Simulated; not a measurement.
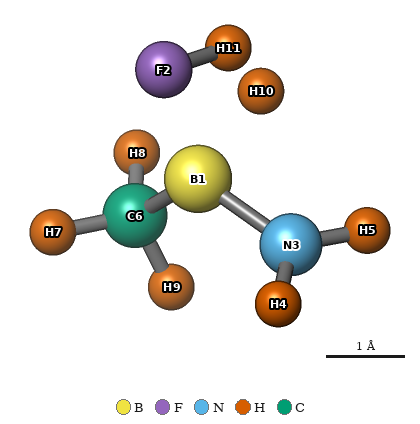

Figure 1. The structure as given in the input (ball-and-stick view, seen at a tilt; atoms are numbered from 1 in the order of the input). Bond lengths as drawn: B–C 1.60 Å, B–N 1.55 Å, C–H 1.11 Å, F–H 1.17 Å and H–N 1.06 Å.

Geometry relaxation, with input and output: CH$_{7}$BFN

System: CH$_{7}$BFN.
Method: RKS PBE/6-31G*.

The input holds or restrains some coordinates. It belongs to a series of runs on one base structure; here: pulled along the bonds that form and break, towards end B. Figures and captions count atoms from 1; the log counts them from 0 in places.

Input
```yaml
crystal:
  periodic: [false, false, false]
  atoms:
    - { symbol: B, position_ang: [0.0, 0.0, 0.0] }
    - { symbol: F, position_ang: [0.0, 0.0, 1.67] }
    - { symbol: "N", position_ang: [1.3423, 0.0, -0.775] }
    - { symbol: H, position_ang: [1.8089, -0.9179, -1.0268] }
    - { symbol: H, position_ang: [1.7937, 0.9179, -1.0532] }
    - { symbol: C, position_ang: [-1.3856, 0.0, -0.8] }
    - { symbol: H, position_ang: [-1.9458, -0.9305, -0.5708] }
    - { symbol: H, position_ang: [-1.9898, 0.8797, -0.4946] }
    - { symbol: H, position_ang: [-1.1839, 0.0508, -1.8903] }
    - { symbol: H, position_ang: [0.0668, 1.4124, 0.4698] }
    - { symbol: H, position_ang: [0.0526, 1.1131, 1.3144] }
basis:
  gaussian: { orbitals: "6-31G*" }
hamiltonian:
  xc: pbe
relax:
  f_tol: 0.15
  max_steps: 25
  restrain:
    - { distance: [0, 9], at: 1.19, k: 30.0 }
    - { distance: [10, 1], at: 0.92, k: 30.0 }
    - { distance: [0, 1], at: 2.52, k: 30.0 }
    - { distance: [10, 9], at: 1.86, k: 30.0 }
output:
  orbitals: {}
```

Command:
```bash
dft run input.yaml --threads 1 --pin off --max-ram 2048MiB --backend cpu --events-out ev --progress --plain --runs-dir out
```

Output
```
The last accepted step is kept in [file] (removed where the run ends without a failure and the disk answers)
Engine: dft, aarch64-unknown-linux-gnu
Functional definition: PBE
  parameter kappa = 0.804
  parameter beta = 0.06672455060314922
  exchange = pbe_x(kappa = kappa, mu = beta*pi^2/3)
  correlation = pbe_c(beta = beta)
936 factors; their error is unknown
mean field evaluation 1: about -6014.3871 eV, gradient 7.2e1 eV
mean field evaluation 2: about -5968.1893 eV, gradient 1.3e2 eV
mean field evaluation 4: about -6024.7294 eV, gradient 1.2e1 eV
mean field evaluation 8: about -6025.1075 eV, gradient 1.8e-1 eV
mean field evaluation 16: about -6025.0499 eV, gradient 3.5e-4 eV
mean field -6025.04990699 eV, -221.4165001563 hartree, gradient 1.6e-5 eV, S^2 0.000000; 0 other end points of the search recorded, 0 dependent functions left out
the calculation of the forces begins
reference -6025.04992929 eV, -221.4165009758 hartree; 17, 17 occupied and 57, 57 virtual orbitals, 936 factors
relax step   1: F+E_penalty+E_count = -6025.04990699 eV  Δ(F+E_penalty+E_count) = +0.000e0 eV  max|allowed force component| = 3.606e0 eV/Å  E_restraint = 27.05698439 eV  max|allowed force component, restraints' pulls added| = 3.158e1 eV/Å  Δτ_max = 0.0000 Å  (28 SCF iters, accepted)
  distance B 0 - H 9 = 1.4900 Å
  distance H 10 - F 1 = 1.1697 Å
  distance B 0 - F 1 = 1.6700 Å
  distance H 10 - H 9 = 0.8962 Å
these checks for a lower state are left out or cut short: starts, cluster_reference, orbital_swaps, neighbouring_geometries, increment
936 factors; their error is unknown
mean field -6025.73438659 eV, -221.4416543179 hartree, gradient 1.9e-5 eV, S^2 0.000000; 0 other end points of the search recorded, 0 dependent functions left out
[... from here on the field's lines of each further geometry are left out, up to the last ...]
relax step   2: F+E_penalty+E_count = -6025.73438659 eV  Δ(F+E_penalty+E_count) = -6.845e-1 eV  max|allowed force component| = 3.674e0 eV/Å  E_restraint = 11.76012081 eV  max|allowed force component, restraints' pulls added| = 1.883e1 eV/Å  Δτ_max = 0.1950 Å  (35 SCF iters, accepted)
relax step   3: F+E_penalty+E_count = -6026.46321275 eV  Δ(F+E_penalty+E_count) = -7.288e-1 eV  max|allowed force component| = 2.371e0 eV/Å  E_restraint = 2.46901608 eV  max|allowed force component, restraints' pulls added| = 8.558e0 eV/Å  Δτ_max = 0.1947 Å  (33 SCF iters, accepted)
relax step   4: F+E_penalty+E_count = -6026.82883162 eV  Δ(F+E_penalty+E_count) = -3.656e-1 eV  max|allowed force component| = 1.813e0 eV/Å  E_restraint = 0.01550776 eV  max|allowed force component, restraints' pulls added| = 2.023e0 eV/Å  Δτ_max = 0.1945 Å  (27 SCF iters, accepted)
relax step   5: F+E_penalty+E_count = -6027.18174940 eV  Δ(F+E_penalty+E_count) = -3.529e-1 eV  max|allowed force component| = 1.115e0 eV/Å  E_restraint = 0.01567503 eV  max|allowed force component, restraints' pulls added| = 1.115e0 eV/Å  Δτ_max = 0.1949 Å  (27 SCF iters, accepted)
relax step   6: F+E_penalty+E_count = -6027.37534053 eV  Δ(F+E_penalty+E_count) = -1.936e-1 eV  max|allowed force component| = 1.298e0 eV/Å  E_restraint = 0.01539186 eV  max|allowed force component, restraints' pulls added| = 1.298e0 eV/Å  Δτ_max = 0.1976 Å  (26 SCF iters, accepted)
relax step   7: F+E_penalty+E_count = -6027.52245700 eV  Δ(F+E_penalty+E_count) = -1.471e-1 eV  max|allowed force component| = 5.761e-1 eV/Å  E_restraint = 0.01126623 eV  max|allowed force component, restraints' pulls added| = 2.684e-1 eV/Å  Δτ_max = 0.2000 Å  (27 SCF iters, accepted)
relax step   8: F+E_penalty+E_count = -6027.53322132 eV  Δ(F+E_penalty+E_count) = -1.076e-2 eV  max|allowed force component| = 8.083e-1 eV/Å  E_restraint = 0.00938609 eV  max|allowed force component, restraints' pulls added| = 4.682e-1 eV/Å  Δτ_max = 0.1184 Å  (28 SCF iters, accepted)
relax step   9: F+E_penalty+E_count = -6027.55939851 eV  Δ(F+E_penalty+E_count) = -2.618e-2 eV  max|allowed force component| = 4.833e-1 eV/Å  E_restraint = 0.01190200 eV  max|allowed force component, restraints' pulls added| = 2.454e-1 eV/Å  Δτ_max = 0.0982 Å  (29 SCF iters, accepted)
the calculation of the forces begins
reference -6027.56288459 eV, -221.5088503797 hartree; 17, 17 occupied and 57, 57 virtual orbitals, 936 factors
relax step  10: F+E_penalty+E_count = -6027.56286196 eV  Δ(F+E_penalty+E_count) = -3.463e-3 eV  max|allowed force component| = 5.039e-1 eV/Å  E_restraint = 0.01013413 eV  max|allowed force component, restraints' pulls added| = 7.437e-2 eV/Å  Δτ_max = 0.0348 Å  (30 SCF iters, accepted)
  distance B 0 - H 9 = 1.2056 Å
  distance H 10 - F 1 = 0.9387 Å
  distance B 0 - F 1 = 2.5283 Å
  distance H 10 - H 9 = 1.8561 Å
936 factors; their error is unknown
mean field evaluation 96: about -6027.5627 eV, gradient 2.5e-1 eV
```

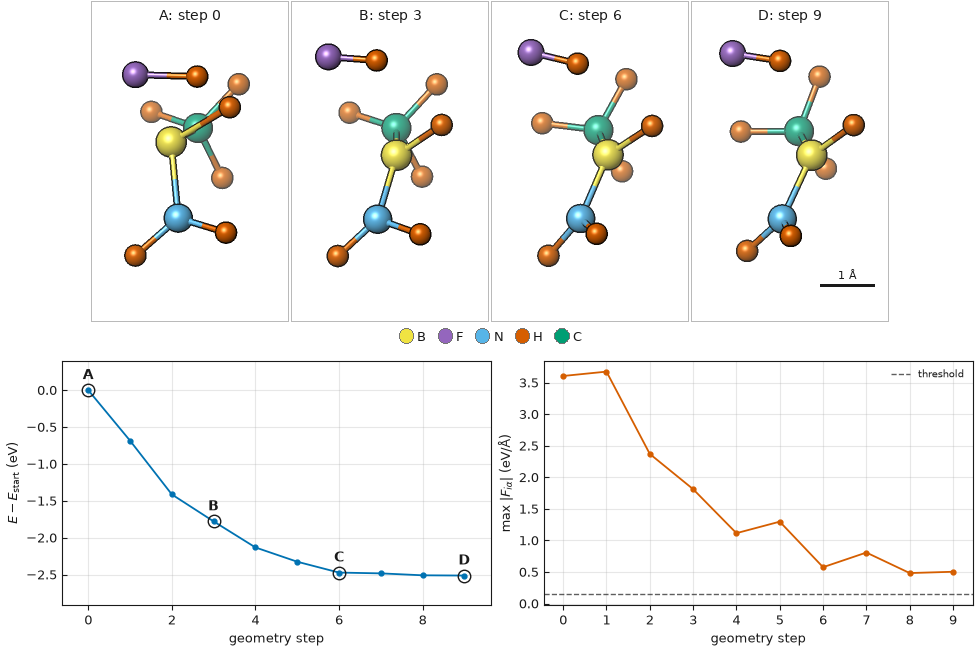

Figure 2. Frames of the restrained relaxation (ball-and-stick view, seen at an oblique angle) above the curves, on which the letters mark them (the first geometry is step 0 here and step 1 in the log).

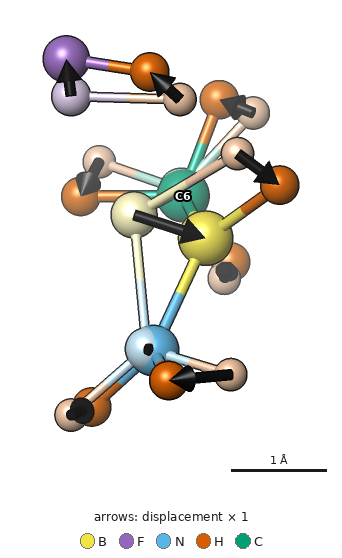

Figure 3. Start (faint) and end (solid) with the displacements as black arrows, at true length (ball-and-stick view, seen at an oblique angle). The two geometries are laid on each other by the best rigid fit. The atom that moves furthest after the best rigid fit is B1 (0.79 Å). Largest moves by element: B 0.79 Å, H 0.76 Å, F 0.40 Å, N 0.09 Å, C 0.08 Å. Distances before and after: B1–H10 1.490 → 1.206 Å, F2–H11 1.170 → 0.939 Å, B1–N3 1.550 → 1.404 Å, N3–H4 1.060 → 1.020 Å. Among the angles that change: C6–B1–H10 101.3° → 122.7°, N3–B1–H10 96.8° → 114.6°, H4–N3–H5 120.0° → 113.0°. Over 9 geometry steps the energy falls by 2.513 eV. Largest force component: 3.6 eV/Å at the start, 0.5 eV/Å at the end. (Atoms are counted from 1 in the order of the input.)

```
mean field -6027.56286196 eV, -221.5088495482 hartree, gradient 1.3e-5 eV, S^2 0.000000; 1 other end points of the search recorded, 0 dependent functions left out
the calculation of the forces begins
reference -6027.56288459 eV, -221.5088503797 hartree; 17, 17 occupied and 57, 57 virtual orbitals, 936 factors
Total energy: -6027.56288459 eV, -221.5088503797 hartree
Atom 0 at     0.091579     0.641488    -0.461664 Å, force     0.020115    -0.337633    -0.433369 eV/Å
Atom 1 at    -0.242730     0.071077     1.978705 Å, force    -0.134242    -0.503909     0.400953 eV/Å
Atom 2 at     1.301474     0.040140    -0.845121 Å, force     0.035538     0.011783     0.016464 eV/Å
Atom 3 at     1.358659    -0.874855    -1.291444 Å, force    -0.027586     0.010550     0.022750 eV/Å
Atom 4 at     2.214735     0.441605    -0.643420 Å, force    -0.022026    -0.005668    -0.013092 eV/Å
Atom 5 at    -1.314285     0.010753    -0.821260 Å, force    -0.030267    -0.071002     0.074369 eV/Å
Atom 6 at    -1.363723    -1.053393    -0.519621 Å, force    -0.009949     0.060448    -0.046637 eV/Å
Atom 7 at    -2.160031     0.527613    -0.336482 Å, force     0.044453    -0.022682    -0.017062 eV/Å
Atom 8 at    -1.491995     0.044514    -1.912995 Å, force    -0.003648     0.022321    -0.001101 eV/Å
Atom 9 at     0.207844     1.739982     0.021193 Å, force     0.014970     0.337686     0.260374 eV/Å
Atom 10 at    -0.042327     0.936577     1.675609 Å, force     0.112642     0.498106    -0.263649 eV/Å
Dipole moment:     0.354774     0.043848    -0.208921 e Å
```

Trajectory as extended XYZ (Å, eV, eV/Å), 10 frames, from step=1 to step=10
```
11
Properties=species:S:1:pos:R:3:forces:R:3 step=1 energy=-6025.04991
B     0.0000    0.0000    0.0000    2.3396   3.6055  -1.3353
F     0.0000    0.0000    1.6700   -0.2456  -3.4528   1.1655
N     1.3423    0.0000   -0.7750   -1.0347  -0.9485   1.1126
H     1.8089   -0.9179   -1.0268   -0.4760   1.7369   0.0805
H     1.7937    0.9179   -1.0532   -0.4490  -1.8016   0.6752
C    -1.3856    0.0000   -0.8000    0.0688  -0.9289   0.8092
H    -1.9458   -0.9305   -0.5708   -0.3412   0.1857  -0.2441
H    -1.9898    0.8797   -0.4946   -0.0308  -0.3906  -0.0638
H    -1.1839    0.0508   -1.8903   -0.0205  -0.0688   0.3850
H     0.0668    1.4124    0.4698    0.0925   1.5874  -1.4868
H     0.0526    1.1131    1.3144    0.0969   0.4757  -1.0979
11
Properties=species:S:1:pos:R:3:forces:R:3 step=2 energy=-6025.73439
B     0.0157    0.0957   -0.1075    2.1589   3.6745  -1.1024
F    -0.0009   -0.0072    1.8170   -0.0342   0.7559  -0.0679
N     1.3464   -0.0024   -0.7757   -0.8814  -0.7598   0.8538
H     1.8047   -0.9060   -1.0267   -0.3449   1.1735  -0.1797
H     1.7947    0.9012   -1.0483   -0.0380  -1.3751   0.5897
C    -1.3915   -0.0050   -0.8025   -0.3592  -0.9503   0.6072
H    -1.9493   -0.9312   -0.5719   -0.2548   0.0515  -0.2418
H    -1.9916    0.8749   -0.4957   -0.0765  -0.3865  -0.1285
H    -1.1867    0.0496   -1.8881   -0.1698  -0.0775   0.1401
H     0.0679    1.4267    0.2754    0.0146  -0.3521  -0.0385
H     0.0497    1.0292    1.4676   -0.0147  -1.7541  -0.4320
11
Properties=species:S:1:pos:R:3:forces:R:3 step=3 energy=-6026.46321
B     0.0389    0.2126   -0.2614    0.7831   2.3707  -0.3338
F    -0.0033    0.0275    1.9612   -0.0669  -0.1788   0.3453
N     1.3502   -0.0075   -0.7756   -0.0877  -0.4359   0.2092
H     1.7991   -0.8967   -1.0316   -0.2142   0.5676  -0.3973
H     1.8008    0.8826   -1.0406    0.4315  -0.9801   0.4798
C    -1.4015   -0.0156   -0.8040   -0.2603  -0.6450   0.2612
H    -1.9528   -0.9352   -0.5734   -0.1560  -0.1940  -0.1541
H    -1.9939    0.8682   -0.4987   -0.1405  -0.3793  -0.1449
H    -1.1937    0.0464   -1.8878   -0.4240  -0.0949  -0.1079
H     0.0693    1.4116    0.1213    0.0856   0.0863   0.0853
H     0.0464    0.9316    1.6341    0.0495  -0.1167  -0.2428
11
Properties=species:S:1:pos:R:3:forces:R:3 step=4 energy=-6026.82883
B     0.0553    0.3541   -0.3938   -0.0207  -0.1201   0.0515
F    -0.0221    0.0326    2.0823   -0.1905  -1.8126   0.8344
N     1.3640   -0.0132   -0.7814   -0.2967   0.2369   0.0182
H     1.7616   -0.9016   -1.0844   -0.1813   0.1667  -0.3383
H     1.8879    0.8395   -0.9939    0.6526  -0.6517   0.3211
C    -1.4110   -0.0389   -0.8092    0.3984   0.1620  -0.0797
H    -1.9403   -0.9671   -0.5730    0.1335  -0.2704   0.0354
H    -2.0234    0.8295   -0.5097   -0.2587  -0.2862  -0.0877
H    -1.2507    0.0308   -1.9042   -0.5142  -0.1335  -0.1610
H     0.0913    1.4665    0.0330    0.0999   0.9798   0.1824
H     0.0465    0.8933    1.7777    0.1777   1.7292  -0.7762
11
Properties=species:S:1:pos:R:3:forces:R:3 step=5 energy=-6027.18175
B     0.0593    0.4348   -0.4000    0.1059  -0.2869  -0.3602
F    -0.0424    0.0212    2.0946   -0.0976  -0.4605   0.3422
N     1.3512   -0.0129   -0.7812   -0.0705   0.9410   0.0679
H     1.6697   -0.9071   -1.1638   -0.2014   0.2922  -0.0648
H     2.0131    0.7834   -0.8555    0.0066  -1.1153   0.2017
C    -1.3973   -0.0385   -0.8096    0.2123   0.3030  -0.2656
H    -1.8560   -1.0041   -0.5442    0.2861  -0.0647   0.0876
H    -2.0856    0.7753   -0.5135   -0.1275  -0.2612   0.0081
H    -1.3291    0.0140   -1.9210   -0.2647  -0.1452   0.0971
H     0.1153    1.5772    0.0042    0.0726   0.3390   0.1911
H     0.0610    0.8822    1.7335    0.0783   0.4586  -0.3052
11
Properties=species:S:1:pos:R:3:forces:R:3 step=6 energy=-6027.37534
B     0.0587    0.5144   -0.4297   -0.1095  -0.4780  -0.4004
F    -0.0784    0.0215    2.0525   -0.0862  -0.2702   0.2999
N     1.3213    0.0061   -0.7923    0.8672   1.1465   0.1236
H     1.5713   -0.8923   -1.2139   -0.1545   0.2342   0.0559
H     2.1145    0.6953   -0.7107   -0.7594  -1.2976  -0.0842
C    -1.3813   -0.0233   -0.8181   -0.1341   0.1605  -0.2958
H    -1.7302   -1.0296   -0.5043    0.3275   0.1981   0.0111
H    -2.1437    0.7175   -0.4973    0.0710  -0.2724   0.0028
H    -1.3999   -0.0033   -1.9347   -0.1173  -0.1138   0.2131
H     0.1360    1.6401   -0.0060    0.0454   0.4156   0.2867
H     0.0907    0.8790    1.6980    0.0498   0.2770  -0.2128
11
Properties=species:S:1:pos:R:3:forces:R:3 step=7 energy=-6027.52246
B     0.0827    0.5754   -0.4358   -0.0343  -0.2397  -0.5761
F    -0.2233    0.0526    2.0219   -0.1390  -0.4650   0.3774
N     1.3191    0.0244   -0.8166    0.0346   0.0663  -0.0656
H     1.4689   -0.8450   -1.3326   -0.1336   0.0607   0.1498
H     2.1784    0.5487   -0.6596    0.0212  -0.1505  -0.0115
C    -1.3437    0.0014   -0.8110    0.1462   0.0291  -0.0651
H    -1.5345   -1.0223   -0.4633    0.0812  -0.2032   0.1080
H    -2.1589    0.6294   -0.4265   -0.0735   0.0670   0.0566
H    -1.4450   -0.0214   -1.9101   -0.0404   0.0196  -0.1184
H     0.1925    1.6926    0.0035    0.0184   0.3303   0.4187
H     0.0233    0.8896    1.6735    0.1192   0.4855  -0.2738
11
Properties=species:S:1:pos:R:3:forces:R:3 step=8 energy=-6027.53322
B     0.0787    0.6571   -0.4889   -0.0021  -0.8083  -0.0497
F    -0.1826    0.0056    1.9385   -0.1471  -0.4707   0.4500
N     1.3004    0.0355   -0.8016    0.0150   0.3442  -0.1256
H     1.4031   -0.8772   -1.2396   -0.0989  -0.0492  -0.0212
H     2.1888    0.5073   -0.6524    0.0696  -0.0756   0.0412
C    -1.3307    0.0105   -0.8183    0.0548   0.1363  -0.1677
H    -1.4553   -1.0246   -0.4523    0.1539   0.0429   0.0047
H    -2.1600    0.6027   -0.4051   -0.0949   0.0232   0.0190
H    -1.4689   -0.0167   -1.9165   -0.0806  -0.0191  -0.0162
H     0.1829    1.7430    0.0218    0.0295   0.4212   0.0994
H     0.0029    0.8823    1.6579    0.1009   0.4550  -0.2340
11
Properties=species:S:1:pos:R:3:forces:R:3 step=9 energy=-6027.55940
B     0.0864    0.6396   -0.4568    0.0390  -0.3112  -0.4833
F    -0.2336    0.0587    1.9771   -0.1273  -0.4379   0.3752
N     1.2975    0.0383   -0.8383    0.1269   0.0723   0.0239
H     1.3650   -0.8805   -1.2766   -0.0526   0.0511   0.0058
H     2.2080    0.4619   -0.6616   -0.0817  -0.0717   0.0150
C    -1.3180    0.0136   -0.8293   -0.0671  -0.0972   0.1468
H    -1.3721   -1.0445   -0.5006   -0.0478   0.1166  -0.0827
H    -2.1643    0.5491   -0.3635    0.0550  -0.0677  -0.0187
H    -1.4881    0.0259   -1.9235    0.0382   0.0095   0.0350
H     0.2021    1.7368    0.0337    0.0169   0.3089   0.2190
H    -0.0238    0.9267    1.6829    0.1004   0.4274  -0.2361
11
Properties=species:S:1:pos:R:3:forces:R:3 step=10 energy=-6027.56286
B     0.0916    0.6415   -0.4617    0.0201  -0.3376  -0.4334
F    -0.2427    0.0711    1.9787   -0.1342  -0.5039   0.4010
N     1.3015    0.0401   -0.8451    0.0355   0.0118   0.0165
H     1.3587   -0.8749   -1.2914   -0.0276   0.0106   0.0227
H     2.2147    0.4416   -0.6434   -0.0220  -0.0057  -0.0131
C    -1.3143    0.0108   -0.8213   -0.0303  -0.0710   0.0744
H    -1.3637   -1.0534   -0.5196   -0.0099   0.0604  -0.0466
H    -2.1600    0.5276   -0.3365    0.0445  -0.0227  -0.0171
H    -1.4920    0.0445   -1.9130   -0.0036   0.0223  -0.0011
H     0.2078    1.7400    0.0212    0.0150   0.3377   0.2604
H    -0.0423    0.9366    1.6756    0.1126   0.4981  -0.2636
```

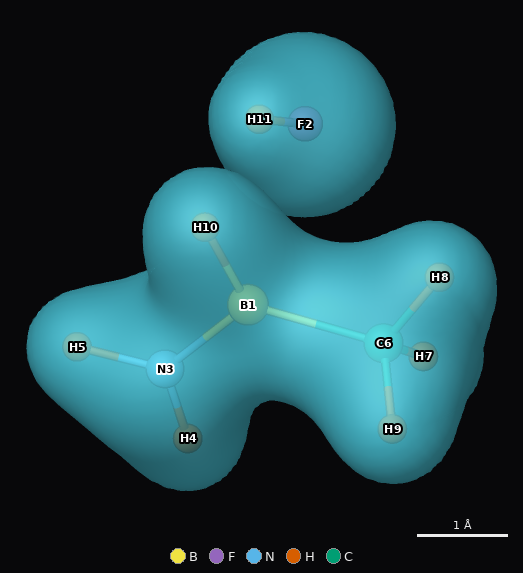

Figure 4. Isosurface of the electron density at 0.2 e/Å³ (cyan), seen at a tilt. At this value the surface falls into two separate pieces. It is pinched off along the B···H (2.16 Å) contacts. On the grid the lowest density along these lines, outside the cores, is 0.14 e/Å³ (B···H, 2.16 Å), 1.4 e/Å³ (B–N, 1.40 Å), 1.2 e/Å³ (C–B, 1.58 Å) and 2.2 e/Å³ (F–H, 0.94 Å).

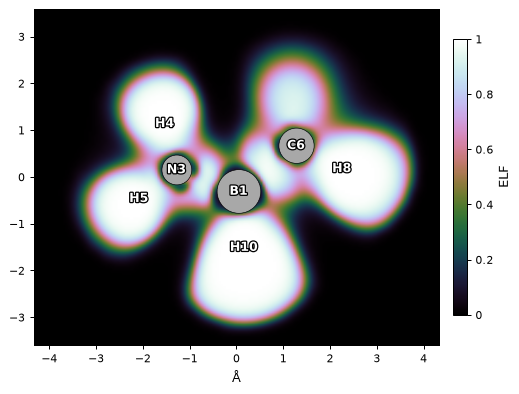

Figure 5. Electron localisation function on the plane of atoms N3, B1 and H10. Grey discs, where drawn, cover atomic cores. Atoms in the plane: B, N, H and C. N–H (1.02 Å): the ELF climbs to about 1 towards the hydrogen (a covalent bond by its length).

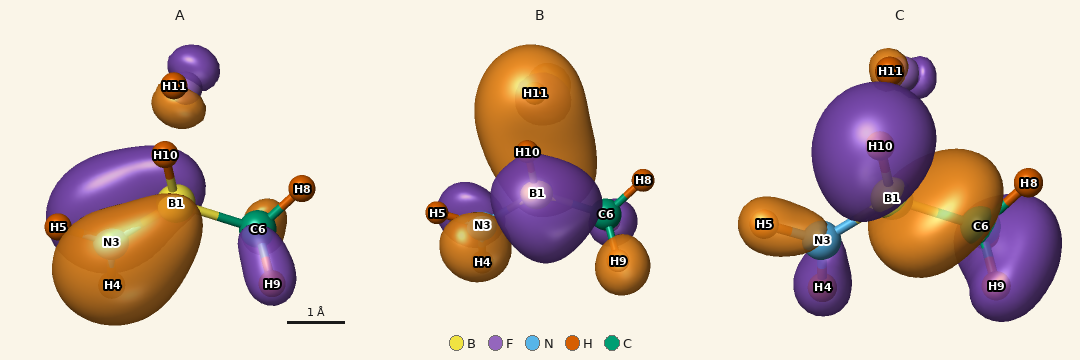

Figure 6. Three frontier orbitals at ±0.1 Å⁻³ᐟ² (orange and purple are the two phases). C is the HOMO−1 (−7.16 eV). Its weight (Hirshfeld) is mainly on C6 (35 %), B1 (25 %) and H10 (20 %). A is the HOMO (−6.42 eV). B is the LUMO (−0.07 eV). By Hirshfeld shares it lies mainly on B1 (40 %), N3 (15 %), F2 (10 %) and H11 (10 %). The HOMO–LUMO gap is 6.35 eV between the orbital energies.

Results in brief

```json
{"quantity": "outcome", "value": "converged under the restraints of the input"}
{"quantity": "total energy", "value": "−6027.5629 eV"}
{"quantity": "mean-field energy", "value": "−6027.5629 eV"}
{"quantity": "largest force (length of the vector) at the end, held atoms and coordinates included", "value": "0.658 eV/Å"}
{"quantity": "hardware", "value": "1 thread of Arm Neoverse V2, 24 GiB of memory available, shared host"}
{"quantity": "wall time", "value": "23 s"}
{"quantity": "peak memory", "value": "0.15 GiB"}
```
